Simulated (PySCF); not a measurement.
C4H2ClFO2S2 (SMILES O=S(=O)(Cl)c1sccc1F)

The calculation's input:

```
{"job": {"kind": "uv", "xc": "CAM-B3LYP", "basis": "def2-SVPD", "nstates": 8, "ntriplets": 3}, "charge": 0, "multiplicity": 1}
O      2.421923     1.541259    -0.853769
S      2.109915     0.410858    -0.045357
O      2.657212     0.293452     1.260402
Cl     2.660885    -1.241338    -1.085605
C      0.367122     0.227997    -0.036544
S     -0.531083     1.166820    -1.146535
C     -1.992411     0.443502    -0.606622
C     -1.799148    -0.480447     0.375258
C     -0.430686    -0.604198     0.695108
F      0.038280    -1.446329     1.607520
H     -2.926441     0.738009    -1.042133
H     -2.574370    -1.050271     0.852250
```

Command:

```sh
OMP_NUM_THREADS=1 python probes_run.py task.json out
```

Geometry: GFN2-xTB.

All numbers below come from CAM-B3LYP/def2-SVPD, SCF density, gas phase in PySCF.

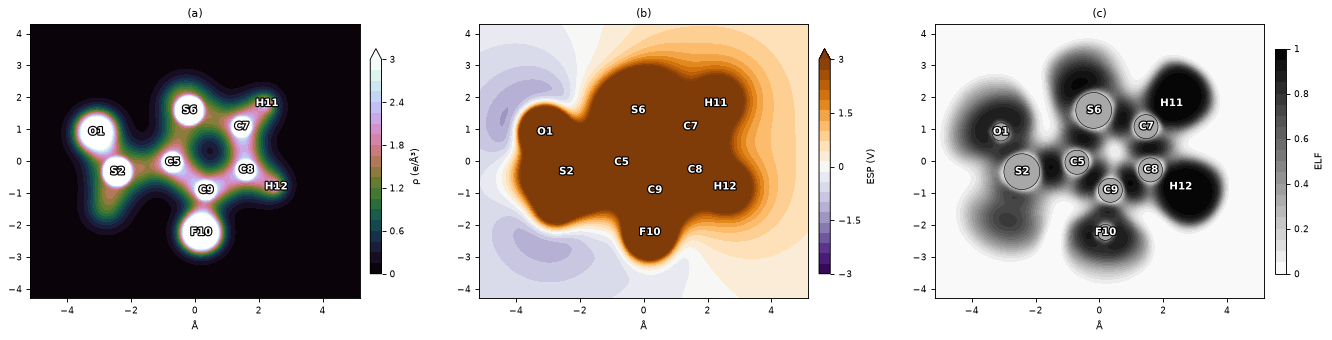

Figure 1. (a) total electron density; (b) molecular electrostatic potential; (c) electron localisation function on the plane of atoms S6, C7 and C8. Grey discs cover the atomic cores in the ELF map.

Question: Read the bonding off the picture.

Answer:
- Atoms in the plane: O, S, C, F and H.
- C–F (1.33 Å): ρ is about 2.4 e/Å³ halfway; the ELF peaks at about 0.85 between the atoms (a shared but strongly polarised pair).
- C–C (1.36 Å): ρ is about 2.2 e/Å³ halfway; the ELF peaks at about 0.95 between the atoms, as expected for localised, covalent bonding.
- S–O (1.42 Å): ρ at the midpoint is about 2.4 e/Å³; the ELF peaks at about 0.85 between the atoms: a polar covalent bond.
- C–S (1.71 Å): the density is about 1.5 e/Å³ at the midpoint; the ELF peaks at about 0.90 between the atoms (localised, covalent bonding).
- C–H (1.07 Å): ρ is about 2.1 e/Å³ halfway; the ELF climbs to about 1 towards the hydrogen, as it does in any bond to H; a covalent bond by its length.
- The ELF also peaks beside F10, O1 and S6, away from the bonds: lone-pair regions.
- In this plane, outside the dense part of the molecule, the potential is most negative (−1.3 V) near O1.

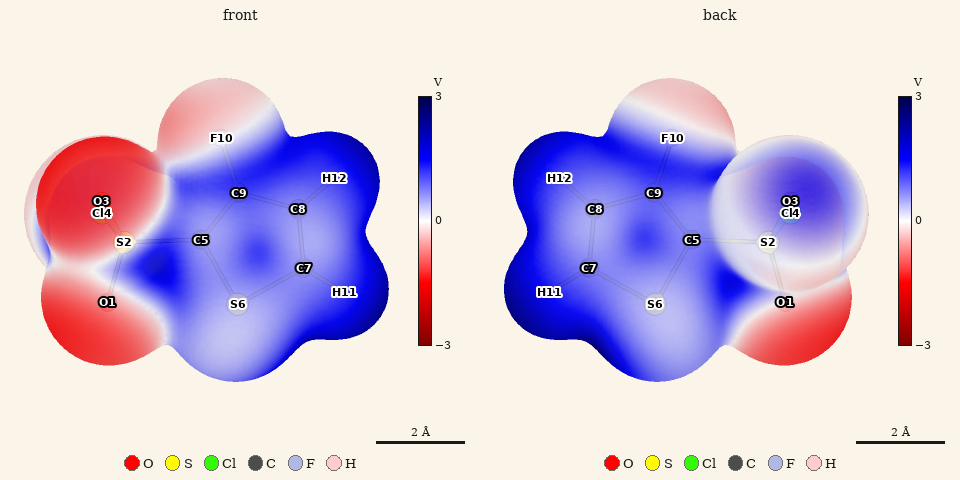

Figure 2. The molecular electrostatic potential painted on the density surface at 0.004 e/bohr³, seen from the front and from behind; red is negative and blue positive.

Question: Describe the electrostatic potential map.

Answer: The most negative region (about −1.4 V) lies over O1 and O3, the most positive (about +2.4 V) over S6, C7 and H11. Cl4 shows a σ-hole: about +1.2 V at the tip opposite its bond, against about −0.1 V on its flanks.

Question: How polar is the molecule by this calculation?

Answer: Its dipole moment is 5.56 D.

The TDDFT CAM-B3LYP/def2-SVPD run behind this (12 atoms in its input) took 3 min of wall time on one thread (processor not recorded).
